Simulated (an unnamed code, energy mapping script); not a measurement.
# MnSe in the zinc-blende structure: energy mapping under LDA+U (5.2 eV) (isotropic strain to volume × 0.94), part 3 of 3

Aim: the exchange couplings of MnSe in the zinc-blende structure from the energies of a few collinear orders, and the ordering temperature that they give.

LDA with U = 5.2 eV on Mn d, ortho-atomic projectors; plane waves, U on orthogonalised atomic orbitals unless named otherwise, collinear spin, no spin–orbit coupling.

So far. Step 8 (Order 6: uncompensated ++−, cell C of 6 atoms): The run ends ferrimagnetic, 20.12 meV a magnetic atom below the parallel order of its cell. Step 9 (Order 7: parallel, cell D of 6 atoms): The run ends ferromagnetic. For each magnetic atom its energy differs from the parallel run of the first cell by 0.00 meV, an error that one common reference would have brought in.

**10. Order 8: uncompensated ++−, cell D of 6 atoms**

This order reverses 6.67 of the 12 neighbours at 4.19 Å, 2.67 of the 6 neighbours at 5.93 Å and 8 of the 24 neighbours at 7.26 Å, counted for an average magnetic atom.

The input, input.yaml:

```yaml
crystal:
  lattice:
    - [0.0, -2.9645608476, -2.9645608476]
    - [-5.9291216952, 0.0, 0.0]
    - [2.9645608476, 5.9291216952, -2.9645608476]
  atoms:
    - { symbol: Mn, position: [0.666666667, 0.666666667, 0.333333333], spin: 4.5 }
    - { symbol: Mn, position: [0.333333333, 0.333333333, 0.666666667], spin: 4.5 }
    - { symbol: Mn, position: [0.0, 0.0, 0.0], spin: -4.5 }
    - { symbol: Se, position: [0.166666667, 0.416666667, 0.333333333] }
    - { symbol: Se, position: [0.833333333, 0.083333333, 0.666666667] }
    - { symbol: Se, position: [0.5, 0.75, 0.0] }
magnetization:
  spin_polarized: true
kpoints:
  mp_grid: { grid: [6, 6, 6] }
hamiltonian:
  xc: lda
  hubbard:
    sites:
      - { species: Mn, l: d, u_eff: 5.2 }
      - { site: 0, l: d, u_eff: 5.2, starting_ns: [{ spin: up, occupation_matrix: mn1_major }, { spin: down, occupation_matrix: mn1_minor }] }
      - { site: 1, l: d, u_eff: 5.2, starting_ns: [{ spin: up, occupation_matrix: mn1_major }, { spin: down, occupation_matrix: mn1_minor }] }
      - { site: 2, l: d, u_eff: 5.2, starting_ns: [{ spin: up, occupation_matrix: mn1_minor }, { spin: down, occupation_matrix: mn1_major }] }
    projectors: ortho-atomic
    occupation_matrices:
      mn1_major:
        matrix:
          - [0.998, 0.0, 0.0, 0.0, 0.0]
          - [0.0, 0.996, 0.0, 0.0, 0.0]
          - [0.0, 0.0, 0.996, 0.0, 0.0]
          - [0.0, 0.0, 0.0, 0.998, 0.0]
          - [0.0, 0.0, 0.0, 0.0, 0.996]
      mn1_minor:
        matrix:
          - [0.021, 0.0, 0.0, 0.0, 0.0]
          - [0.0, 0.065, 0.0, 0.0, 0.0]
          - [0.0, 0.0, 0.065, 0.0, 0.0]
          - [0.0, 0.0, 0.0, 0.021, 0.0]
          - [0.0, 0.0, 0.0, 0.0, 0.065]
scf:
  occupations: { method: fermi_dirac, width: 0.03 }
output:
  eigenvalues: true
```

Command:

```console
$ dft run input.yaml --threads 4 --pin off --max-ram 8192MiB --backend cpu --events-out ev --progress --plain --runs-dir out
```

Numbers of over 12 decimals in the logs are rounded to 6 here.

The log of the run:

```text
[...]
Crystal: 6 atoms, lattice volume = 156.326 Å³
Basis set: ecut = 420 eV, 2995 PW (Γ)
Bands: 64, of which v1, the nominal top of the filled ones, is band 47 counted from 1 (46 counted from 0)
Symmetry: 4 space group operations
[...]
k-points: 46 of 216 (time reversal used)
[...]
Starting moments: Σ|m| = 13.5 μB on 3 of 6 sites
[...]
k-point 0 ↑: bands = [... 43 lower, 4.0264, 4.9321, 5.2396, 6.2172, 6.2448, 6.4179, 7.8702, 9.6686, ... 13 higher]
  k-point 1 ↑: bands = [... 43 lower, 4.1900, 4.7775, 5.4075, 5.7951, 6.1276, 6.4121, 8.3333, 9.5890, ... 13 higher]
  k-point 2 ↑: bands = [... 43 lower, 4.5378, 4.6023, 5.1092, 5.6121, 5.8741, 6.3978, 9.0822, 9.3364, ... 13 higher]
  k-point 45 ↓: bands = [... 43 lower, 5.3685, 9.2260, 9.2989, 9.6905, 9.7997, 9.9222, 10.0338, 10.0827, ... 13 higher]
Occupation matrices written to <dir>
[key lines of the parts left out:]
SCF converged after 13 iterations
Magnetization: 5.0000 μB (49.0000 up, 44.0000 down)
Free energy (F): -27670.401770 eV
Fermi energy:    7.166936 eV
```

Wall time 50 s (4 threads of Arm Neoverse V1, shared host); peak memory 1 GiB.

The run ends ferrimagnetic, 33.27 meV a magnetic atom below the parallel order of its cell.

**11. The fit**

Each energy difference is a sum of couplings weighted by the pairs that the order reverses. A few near shells are fitted to the differences by least squares. Energies are those extrapolated to zero occupation width, not the free energies F.

The orders that converged (zero: parallel moments in the same cell):

| order | atoms | energy (meV a magnetic atom) | moments (μB) | moments kept as typed | opposed neighbours at 4.19, 5.93, 7.26 Å |
| --- | --- | --- | --- | --- | --- |
| parallel in cell A | 4 | 0.00 | 4.48 | yes | 0, 0, 0 |
| compensated +− in cell A | 4 | -29.71 | 4.44 | yes | 6, 6, 12 |
| parallel in cell B | 4 | 0.00 | 4.48 | yes | 0, 0, 0 |
| compensated +− in cell B | 4 | -39.24 | 4.43 | yes | 8, 0, 16 |
| parallel in cell C | 6 | 0.00 | 4.48 | yes | 0, 0, 0 |
| uncompensated ++− in cell C | 6 | -20.12 | 4.44 to 4.46 | yes | 4, 4, 12 |
| parallel in cell D | 6 | 0.00 | 4.48 | yes | 0, 0, 0 |
| uncompensated ++− in cell D | 6 | -33.27 | 4.41 to 4.45 | yes | 6.67, 2.67, 8 |

The Heisenberg fit (each pair counts twice, positive J is ferromagnetic):

| pair | distance (Å) | neighbours | J (meV) |
| --- | --- | --- | --- |
| Mn–Mn | 4.19 | 12 | -2.48 |
| Mn–Mn | 5.93 | 6 | -0.0376 |
| Mn–Mn | 7.26 | 24 | 0.0107 |

Adding the shell at 8.39 Å gives -2.4, -0.023, -0.0030 and -0.035 meV and a mean-field temperature of 76.3 K, an exact solve that tests nothing.

In mean field these couplings order at 76.8 K, and give a Curie–Weiss temperature of -230 K.

**12. Finite temperature**

Mean field ignores fluctuations and overstates the ordering temperature, so the model is also sampled. The heat capacity peaks where order sets in.

Classical unit spins with these couplings on 8×8×4 copies of a cell that holds the lowest order (512 spins), heat-bath sweeps, cooled from random directions, 1009 sweeps to settle and 3027 measured at each temperature, averaged over 4 runs.

| T (K) | order along the lowest pattern | net moment | heat capacity (k_B a spin) |
| --- | --- | --- | --- |
| 9.22 | 0.05 | 0.01 | 1.01 |
| 15.8 | 0.06 | 0.01 | 1.12 |
| 25.6 | 0.09 | 0.01 | 2.67 |
| 32.1 | 0.10 | 0.01 | 1.06 |
| 38.7 | 0.09 | 0.01 | 0.83 |
| 48.5 | 0.08 | 0.02 | 0.65 |
| 55.0 | 0.07 | 0.02 | 0.58 |
| 61.6 | 0.07 | 0.02 | 0.51 |
| 68.1 | 0.07 | 0.02 | 0.43 |
| 78.0 | 0.06 | 0.02 | 0.35 |
| 84.5 | 0.06 | 0.02 | 0.32 |

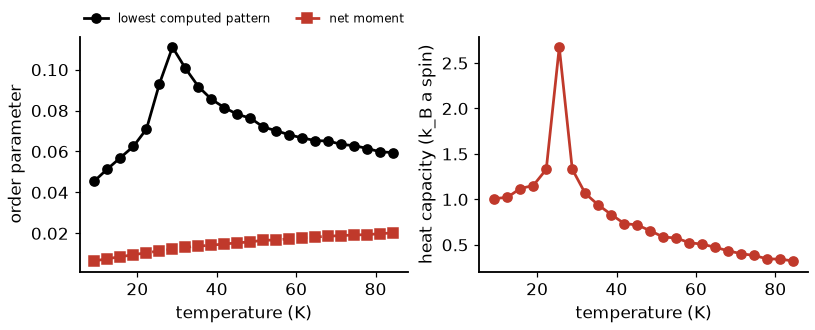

Order parameter and heat capacity against temperature.

The smoothed heat capacity peaks at 25.5 K. The order column follows one pattern alone; equivalent domains or another pattern share the rest.

**13. Against the first cell**

The first set of orders, under LDA+U (5.2 eV), isotropic strain to volume × 1, took 9.7 min of CPU time summed over its finished orders (seed run apart), these 9.8 min.

| quantity | this set | first set |
| --- | --- | --- |
| J at 4.19 Å (4.28 Å in the first set), meV | -2.48 | -1.52 |
| J at 5.93 Å (6.05 Å in the first set), meV | -0.0376 | -0.0114 |
| J at 7.26 Å (7.41 Å in the first set), meV | 0.0107 | 0.00336 |
| ordering temperature, mean field, K | 76.8 | 47.0 |
| heat-capacity peak, Monte Carlo, K | 25.5 | 15.5 |

The coupling that led in the first set goes from -1.52 to -2.48 meV.

**14. What came out**

```yaml
lowest_order_tried: compensated +− in cell B
largest_fitted_value_mn_mn_at_4p19_a: -2.48 meV
ordering_temperature_mean_field: 76.8 K
heat_capacity_peak_monte_carlo: 25.5 K
```

Of the orders tried, MnSe in the zinc-blende structure (isotropic strain to volume × 0.94) prefers the order “compensated +− in cell B” under LDA+U (5.2 eV), with 8 of 12 neighbours at 4.19 Å, 0 of 6 neighbours at 5.93 Å and 16 of 24 neighbours at 7.26 Å opposed, and the heat capacity of the fitted model peaks near 26 K (Monte Carlo, classical spins). The model's best pattern is not among the orders that were run. The largest fitted coupling is the Mn–Mn pair at 4.19 Å, antiferromagnetic at -2.5 meV, across a ligand at about 109°. The orders also reverse pairs at 8.39 Å, which are not fitted, so the fitted values hold their part too. With 4 differences for 3 couplings the fit misses by 0.24 meV at most, a small part of the spread. In the fitted orders moments change by up to 1.5 % against the parallel run of the same cell, so their size stays put. Monte Carlo puts the peak at 0.33 of the mean-field temperature, low enough to point to frustration or weakly coupled layers or chains. In tests on simple cubic and body-centred models such peaks lay 5 to 6 % under the bulk value. On cooling, the order along the one computed pattern stays at or under 0.11: the model settles in an equivalent domain, a degenerate mixture or another order. The Curie–Weiss temperature is 9.0 times the peak temperature in size, a mark of frustration. The parallel order holds 5 μB a magnetic atom, spin 2.5; the common factor (S+1)/S would raise the classical 25.5 K to 35.7 K, a correction that often overshoots. The cell was built from a prototype and relaxed before the change was imposed without further relaxation; a distortion that needs a larger cell, or another structure that the compound may prefer, is not captured.

[Logs and program files are shortened in this print: banners, set-up blocks, solver, clock and traceback lines can be left out without a mark of their own.]

[Logs are printed without paths, hosts, clocks, repeated set-up lines and the standing remarks that a program may print on its own settings, such as how far it seeks lower states.]

[Hosts, paths, dates, database ids (printed as entryN), source tags and the programs' standing remarks are cut or masked in the printed files.]

[Where a cell is said to come from a database of computed structures, the database is the Materials Project.]
